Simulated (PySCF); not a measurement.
# CH6AlNO: energy and gradient calculation

System: CH6AlNO.
Method: HF/3-21G, RHF (PySCF 2.14.0).

The geometry comes from this level: PBE0-D4/def2-TZVP. Figures and captions count atoms from 1; the log counts them from 0 in places.

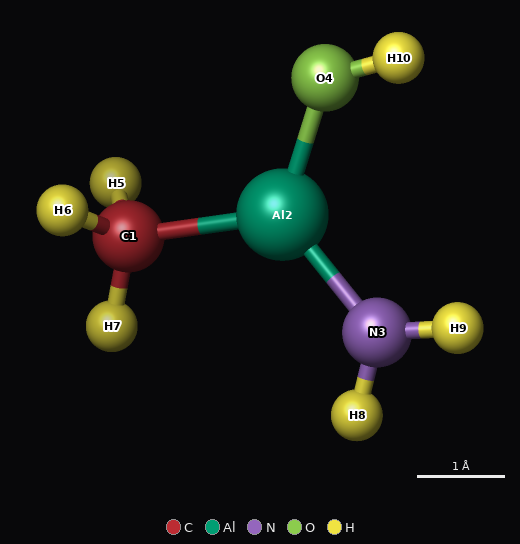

The input geometry (ball-and-stick view, seen at a tilt; atoms are numbered from 1 in the order of the input). Sticks mark near contacts. Bond lengths as drawn: Al–C 1.94 Å, Al–N 1.77 Å, Al–O 1.70 Å, C–H 1.09 Å, H–N 1.01 Å and H–O 0.95 Å.

The input (calc.py)
```python
from pyscf import gto, scf

system = gto.M(
    atom='''
C     -2.374063     2.001976    -0.150989
Al     0.680490    -0.022299    -0.290829
N      0.940139    -2.935501     1.335658
O      3.147906     1.079978    -2.030322
H     -3.076096     2.412991    -2.050920
H     -2.011991     3.824050     0.755701
H     -3.889056     1.068829     0.897053
H     -0.453156    -3.686478     2.392015
H      2.459101    -4.079919     1.359658
H      4.733575     0.239428    -2.211169
''',
    charge=0,
    unit='bohr',
    basis='3-21g',
    verbose=4,
    spin=0,
    max_memory=1860,
)

myscf = scf.RHF(system)
myscf.conv_tol = 1e-10
myscf.kernel()
if not myscf.converged:
    myscf = myscf.newton().run(myscf.mo_coeff, myscf.mo_occ)

etot = myscf.e_tot
print('E(%s) = %.9f' % ('HF', etot))
grad = myscf.nuc_grad_method().kernel()
myscf.analyze()
```

Command:
```bash
OMP_NUM_THREADS=1 python calc.py
```

Log
```
PySCF version 2.14.0

[INPUT] num. atoms = 10
[INPUT] num. electrons = 40
[INPUT] charge = 0
[INPUT] spin (= nelec alpha-beta = 2S) = 0
[INPUT] symmetry False subgroup None
[INPUT] Mole.unit = bohr
[INPUT] Symbol           X                Y                Z      unit          X                Y                Z       unit  Magmom
[INPUT]  1 C     -1.256300036888   1.059400076009  -0.079899937900 AA   -2.374063000000   2.001976000000  -0.150989000000 Bohr   0.0
[INPUT]  2 Al     0.360099800259  -0.011800122626  -0.153900079075 AA    0.680490000000  -0.022299000000  -0.290829000000 Bohr   0.0
[INPUT]  3 N      0.497500133897  -1.553400231833   0.706799775183 AA    0.940139000000  -2.935501000000   1.335658000000 Bohr   0.0
[INPUT]  4 O      1.665800117318   0.571499745895  -1.074400133230 AA    3.147906000000   1.079978000000  -2.030322000000 Bohr   0.0
[INPUT]  5 H     -1.627799901802   1.276899847355  -1.085300125420 AA   -3.076096000000   2.412991000000  -2.050920000000 Bohr   0.0
[INPUT]  6 H     -1.064699785776   2.023600113419   0.399899747469 AA   -2.011991000000   3.824050000000   0.755701000000 Bohr   0.0
[INPUT]  7 H     -2.057999807192   0.565599949170   0.474700004587 AA   -3.889056000000   1.068829000000   0.897053000000 Bohr   0.0
[INPUT]  8 H     -0.239799828192  -1.950800146158   1.265799826179 AA   -0.453156000000  -3.686478000000   2.392015000000 Bohr   0.0
[INPUT]  9 H      1.301300208551  -2.159000157200   0.719500028245 AA    2.459101000000  -4.079919000000   1.359658000000 Bohr   0.0
[INPUT] 10 H      2.504900016181   0.126699841256  -1.170100244293 AA    4.733575000000   0.239428000000  -2.211169000000 Bohr   0.0

nuclear repulsion = 157.80607401981
number of shells = 34
number of NR pGTOs = 90
number of NR cGTOs = 52
basis = 3-21g
ecp = {}

******** <class 'pyscf.scf.hf.RHF'> ********
method = RHF
initial guess = minao
damping factor = 0
level_shift factor = 0
DIIS = <class 'pyscf.scf.diis.CDIIS'>
diis_start_cycle = 1
diis_space = 8
diis_damp = 0
SCF conv_tol = 1e-10
SCF conv_tol_grad = None
SCF max_cycles = 50
direct_scf = True
direct_scf_tol = 1e-13
Set gradient conv threshold to 1e-05
Initial guess from minao.
init E= -410.264017312055
  HOMO = -0.306924688138028  LUMO = 0.0190033095062643  gap/eV = 8.86895
cycle= 1 E= -410.363636648939  delta_E= -0.0996  |g|= 0.584  |ddm|= 2.53
  HOMO = -0.333692663216113  LUMO = 0.157995679856243  gap/eV = 13.37952
cycle= 2 E= -410.420450094139  delta_E= -0.0568  |g|= 0.317  |ddm|= 0.596
  HOMO = -0.381058933552537  LUMO = 0.144866491480236  gap/eV = 14.31116
cycle= 3 E= -410.437503348684  delta_E= -0.0171  |g|= 0.0389  |ddm|= 0.204
  HOMO = -0.383469724795212  LUMO = 0.143147464248016  gap/eV = 14.32998
cycle= 4 E= -410.438098239528  delta_E= -0.000595  |g|= 0.00791  |ddm|= 0.068
  HOMO = -0.380697716998628  LUMO = 0.143621840974852  gap/eV = 14.26746
cycle= 5 E= -410.438121346992  delta_E= -2.31e-05  |g|= 0.00286  |ddm|= 0.0122
  HOMO = -0.3815647392161  LUMO = 0.143591031013488  gap/eV = 14.29022
cycle= 6 E= -410.438124971222  delta_E= -3.62e-06  |g|= 0.000517  |ddm|= 0.00541
  HOMO = -0.38165515121236  LUMO = 0.143494009624882  gap/eV = 14.29004
cycle= 7 E= -410.438125203486  delta_E= -2.32e-07  |g|= 0.000112  |ddm|= 0.00159
  HOMO = -0.381659219026154  LUMO = 0.143498059954294  gap/eV = 14.29026
cycle= 8 E= -410.438125212927  delta_E= -9.44e-09  |g|= 3.01e-05  |ddm|= 0.000308
  HOMO = -0.381658729647437  LUMO = 0.14349871746577  gap/eV = 14.29026
cycle= 9 E= -410.438125213313  delta_E= -3.86e-10  |g|= 8.55e-06  |ddm|= 4.76e-05
  HOMO = -0.381658865237564  LUMO = 0.143498673196186  gap/eV = 14.29026
cycle= 10 E= -410.438125213359  delta_E= -4.58e-11  |g|= 2.12e-06  |ddm|= 1.81e-05
  HOMO = -0.381658870953485  LUMO = 0.143498794728231  gap/eV = 14.29027
```

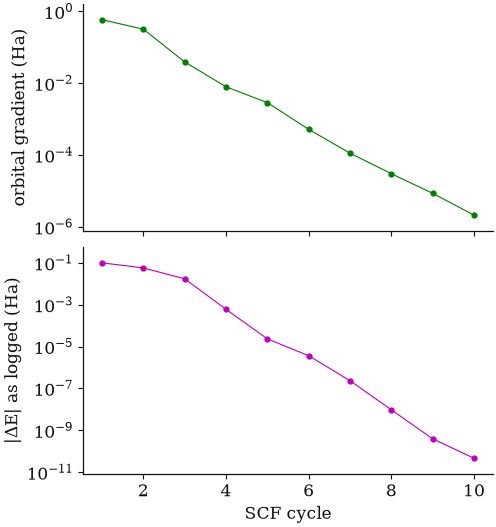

Convergence of the self-consistent field: orbital gradient and size of the energy change against the SCF cycle. The residual falls at every step.

```
Extra cycle  E= -410.438125213363  delta_E= -3.52e-12  |g|= 9.79e-07  |ddm|= 3.77e-06
converged SCF energy = -410.438125213363
E(HF) = -410.438125213

******** <class 'pyscf.grad.rhf.Gradients'> for <class 'pyscf.scf.hf.RHF'> ********
unit = Eh/Bohr
--------------- RHF gradients ---------------
         x                y                z
0 C     0.0124889327    -0.0076544788    -0.0009592835
1 Al     0.0001929037    -0.0011153508     0.0006790035
2 N    -0.0028211855     0.0062260941    -0.0025302730
3 O     0.0008643001     0.0080874391    -0.0052643851
4 H    -0.0009668362     0.0007501585    -0.0037884548
5 H     0.0010478455     0.0032790703     0.0016548524
6 H    -0.0021798023    -0.0026430062     0.0022435943
7 H    -0.0021504771    -0.0016046895     0.0019167696
8 H     0.0025271526    -0.0014951450    -0.0001780298
9 H    -0.0090028334    -0.0038300917     0.0062262065
----------------------------------------------
**** SCF Summaries ****
Total Energy =                        -410.438125213362525
Nuclear Repulsion Energy =             157.806074019810183
One-electron Energy =                 -882.132713100869069
Two-electron Energy =                  313.888513867696361
Two-electron Coulomb Energy =          354.334739579033851
DFT Exchange-Correlation Energy =      -40.446225711337490
HOMO-LUMO gap [eV] =                    14.290267962227281
**** MO energy ****
MO #1   energy= -58.0438994841177  occ= 2
MO #2   energy= -20.3983285795974  occ= 2
MO #3   energy= -15.4276558287433  occ= 2
MO #4   energy= -11.1232214005989  occ= 2
MO #5   energy= -4.84586439659206  occ= 2
MO #6   energy= -3.15167958059264  occ= 2
MO #7   energy= -3.14995419383161  occ= 2
MO #8   energy= -3.14930307497168  occ= 2
MO #9   energy= -1.27090127854059  occ= 2
MO #10  energy= -1.08765065747387  occ= 2
MO #11  energy= -0.910254735517694 occ= 2
MO #12  energy= -0.646993974234601 occ= 2
MO #13  energy= -0.620927116292666 occ= 2
MO #14  energy= -0.567302309019239 occ= 2
MO #15  energy= -0.528916136190518 occ= 2
MO #16  energy= -0.525165510483206 occ= 2
MO #17  energy= -0.467818617911623 occ= 2
MO #18  energy= -0.463203006598956 occ= 2
MO #19  energy= -0.417145178303715 occ= 2
MO #20  energy= -0.381658870953485 occ= 2
MO #21  energy= 0.143498794728231  occ= 0
MO #22  energy= 0.153377340602852  occ= 0
MO #23  energy= 0.206824146049314  occ= 0
MO #24  energy= 0.231666273474532  occ= 0
MO #25  energy= 0.323054755905083  occ= 0
MO #26  energy= 0.326627814186017  occ= 0
MO #27  energy= 0.352759282073943  occ= 0
MO #28  energy= 0.366319987270256  occ= 0
MO #29  energy= 0.374946039461982  occ= 0
MO #30  energy= 0.401320162699607  occ= 0
MO #31  energy= 0.429265799574519  occ= 0
MO #32  energy= 0.482466491985019  occ= 0
MO #33  energy= 0.603894153908422  occ= 0
MO #34  energy= 0.616885566699565  occ= 0
MO #35  energy= 0.995044881708669  occ= 0
MO #36  energy= 1.08589063733501   occ= 0
MO #37  energy= 1.09978978820316   occ= 0
MO #38  energy= 1.2881611935999    occ= 0
MO #39  energy= 1.31112046483547   occ= 0
MO #40  energy= 1.33519412960092   occ= 0
MO #41  energy= 1.35868177993743   occ= 0
MO #42  energy= 1.36451663502461   occ= 0
MO #43  energy= 1.45000407068171   occ= 0
MO #44  energy= 1.46907440577951   occ= 0
MO #45  energy= 1.65142495449113   occ= 0
MO #46  energy= 1.66039201644664   occ= 0
MO #47  energy= 1.86583145052197   occ= 0
MO #48  energy= 1.94657653896352   occ= 0
MO #49  energy= 2.08129498311404   occ= 0
MO #50  energy= 2.18300927069435   occ= 0
MO #51  energy= 2.60277568845814   occ= 0
MO #52  energy= 3.17598816821296   occ= 0
 ** Mulliken pop on meta-lowdin orthogonal AOs  **
 ** Mulliken pop  **
pop of  0 C 1s            1.99970
pop of  0 C 2s            1.06188
pop of  0 C 3s            0.00269
pop of  0 C 2px           1.25524
pop of  0 C 2py           1.17755
pop of  0 C 2pz           1.10656
pop of  0 C 3px           0.00391
pop of  0 C 3py           0.00243
pop of  0 C 3pz           0.00073
pop of  1 Al 1s           1.99999
pop of  1 Al 2s           1.99960
pop of  1 Al 3s           0.69182
pop of  1 Al 4s           0.00508
pop of  1 Al 2px          1.99950
pop of  1 Al 2py          1.99958
pop of  1 Al 2pz          1.99977
pop of  1 Al 3px          0.43284
pop of  1 Al 3py          0.44064
pop of  1 Al 3pz          0.35288
pop of  1 Al 4px          0.00776
pop of  1 Al 4py          0.00888
pop of  1 Al 4pz          0.00394
pop of  2 N 1s            1.99977
pop of  2 N 2s            1.32091
pop of  2 N 3s            0.00279
pop of  2 N 2px           1.26445
pop of  2 N 2py           1.48354
pop of  2 N 2pz           1.63120
pop of  2 N 3px           0.00267
pop of  2 N 3py           0.00789
pop of  2 N 3pz           0.01347
pop of  3 O 1s            1.99984
pop of  3 O 2s            1.61743
pop of  3 O 3s            0.00246
pop of  3 O 2px           1.45979
pop of  3 O 2py           1.78671
pop of  3 O 2pz           1.84384
pop of  3 O 3px           0.00095
pop of  3 O 3py           0.00316
pop of  3 O 3pz           0.00338
pop of  4 H 1s            0.88702
pop of  4 H 2s            0.00732
pop of  5 H 1s            0.88804
pop of  5 H 2s            0.00728
pop of  6 H 1s            0.89541
pop of  6 H 2s            0.00703
pop of  7 H 1s            0.78729
pop of  7 H 2s            0.00936
pop of  8 H 1s            0.79463
pop of  8 H 2s            0.00927
pop of  9 H 1s            0.70053
pop of  9 H 2s            0.00959
 ** Mulliken atomic charges  **
charge of    0C =     -0.61069
charge of    1Al =      1.05771
charge of    2N =     -0.72670
charge of    3O =     -0.71756
charge of    4H =      0.10566
charge of    5H =      0.10468
charge of    6H =      0.09756
charge of    7H =      0.20334
charge of    8H =      0.19611
charge of    9H =      0.28988
Dipole moment(X, Y, Z, Debye):  0.59332, -2.16094,  1.04674
```

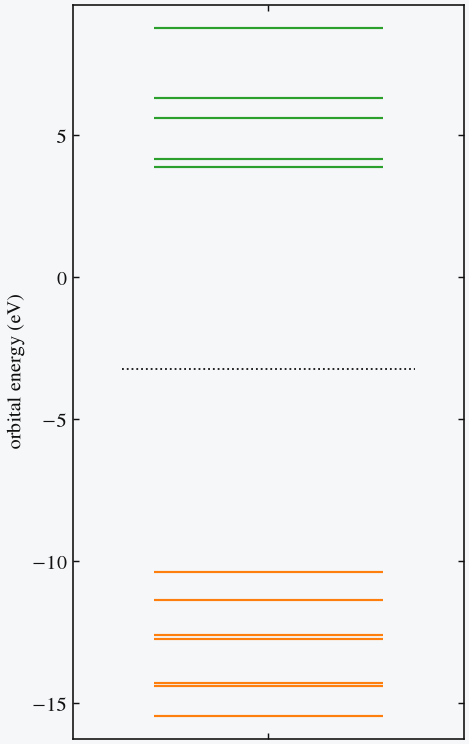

Orbital energies near the frontier; the dotted line parts filled from empty levels, and levels within 0.02 eV of each other stand side by side. Highest filled −10.39 eV, lowest empty 3.90 eV, 14.29 eV apart.

Summary

| quantity | value |
| --- | --- |
| outcome | converged |
| total energy | −410.438125 hartree |
| basis functions | 52 |
| largest force | 0.755 eV/Å |
| HOMO | −10.39 eV |
| LUMO | 3.90 eV |
| dipole moment | 2.47 D |
| hardware | 1 thread of Intel Xeon @ 2.50GHz (Skylake/Cascade Lake), 189 GiB of memory available, shared host |
| wall time | 3.9 s |
| peak memory | 0.13 GiB |
